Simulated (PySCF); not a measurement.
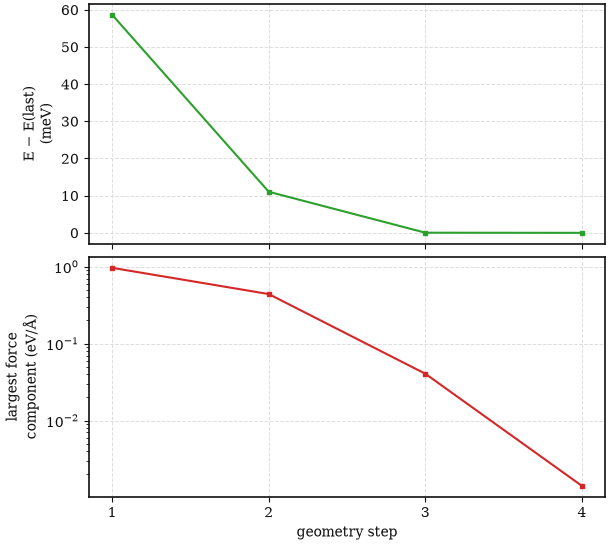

History of a geometry optimisation. The start has point group D4h, which is kept. A held symmetry can leave a saddle point.

System: PtF4 molecule.
Method: RKS-based PBE0, Pt def2-SVP with ECP60, F def2-SVP; non-relativistic Hamiltonian with scalar-relativistic core potentials; density fitting (PySCF 2.14.0).

Q: How did it end, and what did it gain?

A: The optimisation met its thresholds at geometry 4, counting the start as the first. The energy fell by about 59 meV from the first step to the last. The largest force component goes from about 0.96 eV/Å at the start to 1.4 × 10⁻³ eV/Å at the end.

Time and hardware: the PySCF run behind this (5 atoms in its input) took 4.1 s of wall time on 4 threads (processor not recorded).
